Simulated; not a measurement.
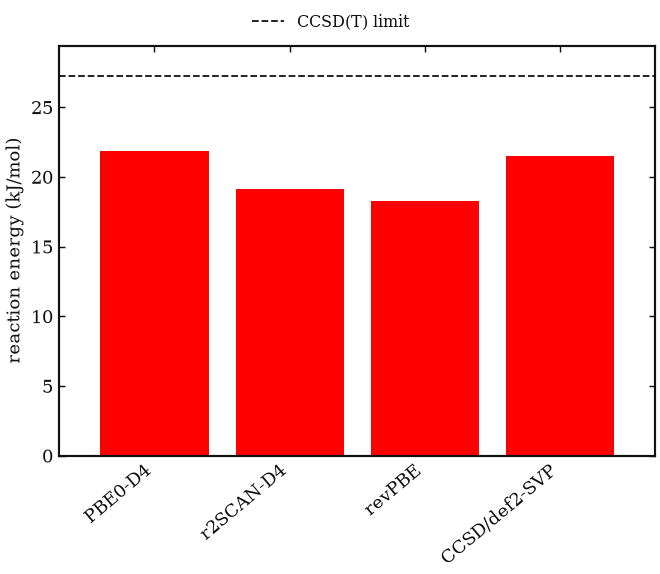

Electronic reaction energy of C₄H₆F₄ (CC(F)(F)CC(F)F) + CH₂F₂O (OC(F)F) → C₂H₂F₄O (FC(F)OC(F)F) + C₃H₆F₂ (CC(C)(F)F) (SMILES in brackets) at several levels (functionals in def2-TZVPP unless a basis is named), isolated molecules at PBE0-D4 triple-zeta geometries, minima by their frequencies, no zero-point or thermal terms. The line is frozen-core CCSD(T) at the basis limit (MP2 extrapolated from triple and quadruple zeta, plus CCSD(T) less MP2 in a smaller set). No dispersion term is added to revPBE. The distance of CCSD/def2-SVP to the limit includes basis error.

Q: Which level comes closest to the line (CCSD(T) limit), and which misses most?

A: Closest PBE0-D4 (21.9 kJ/mol), against 27.2 kJ/mol; farthest revPBE (18.3 kJ/mol).

Q: What do zero-point energy and temperature add?

A: Zero-point change −1.8 kJ/mol; at 298.15 K and 1 bar the CCSD(T) limit plus thermal terms gives an enthalpy of reaction of 25.5 and a free energy of 24.4 kJ/mol (harmonic PBE0-D4 modes, ideal gas).

Note: one conformer of each flexible molecule.
